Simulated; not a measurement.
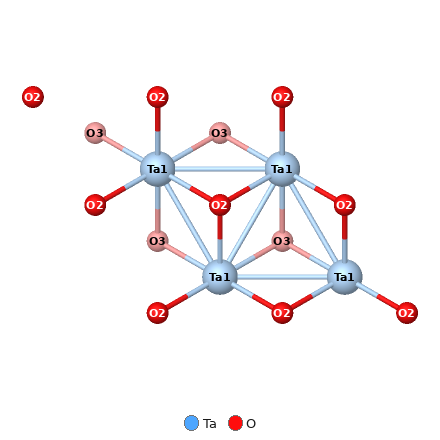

The system is H on a two-dimensional sheet of TaO₂ of the 1T type (3 atoms of substrate and one adsorbate in a 1 × 1 cell); the picture shows it without the atoms that are moved over the map. 
- H is moved over the surface cell; relaxed at each place: the height of the adsorbate's atoms; substrate rigid; the origin of the map has the adsorbate above O2.
- Places are given modulo a cell vector. The map is drawn in real space over the plane of the surface.
- The scan uses a 6 × 6 grid; 10 points were computed and 26 follow by symmetry.
- All energies are given in eV relative to the lowest grid point.
- At some places the adsorbate sinks to or below the level of the top layer. With one adsorbate in each 1 × 1 cell, its nearest image is 3.0 Å away, so neighbouring adsorbates interact.
- Theory: DFT PBE+D3(BJ), scalar-relativistic, plane waves, PAW. Settings: cutoff 420 eV, k-mesh 9×9×1, gaussian smearing 0.1 eV, spin-polarised.

Range: position of H4 along the first surface vector from 0.000 to 0.833; position of H4 along the second surface vector from 0.000 to 0.833.

> Predict the map.

The lowest grid point is at the top site over a surface O atom, (0/6, 0/6) of the cell vectors. The highest grid point, a place at or below the level of the top layer, (1/6, 3/6) of the cell vectors, lies 1.09 eV above the lowest. At the lowest point the adsorbate has 1 O at 1.02 Å as nearest neighbours, at the highest 1 O at 1.34 Å. Its relaxed height above the top atom is 1.02 Å at the lowest and 0.00 Å at the highest point.

| second ↓, first → | 0/6 | 1/6 | 2/6 | 3/6 | 4/6 | 5/6 |
| --- | --- | --- | --- | --- | --- | --- |
| 5/6 | 0.29 | 0.95 | 1.09 | 1.09 | 0.95 | 0.29 |
| 4/6 | 0.86 | 1.09 | 0.62 | 1.09 | 0.86 | 0.55 |
| 3/6 | 0.89 | 1.09 | 1.09 | 0.89 | 0.41 | 0.41 |
| 2/6 | 0.86 | 0.95 | 0.86 | 0.41 | 0.08 | 0.41 |
| 1/6 | 0.29 | 0.29 | 0.55 | 0.41 | 0.41 | 0.55 |
| 0/6 | 0.00 | 0.29 | 0.86 | 0.89 | 0.86 | 0.29 |

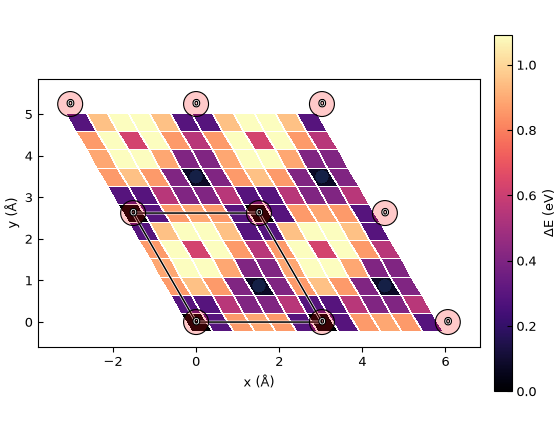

In the figure: one coloured cell a grid point, labelled circles for the atoms of the top layer and small ones for the second layer, the outline of one cell of the 2 × 2 shown.

Time for the 10 points that were run: 13 min on 1 thread of Arm Neoverse V2, on a shared host.

PAW datasets: the set soft_1.
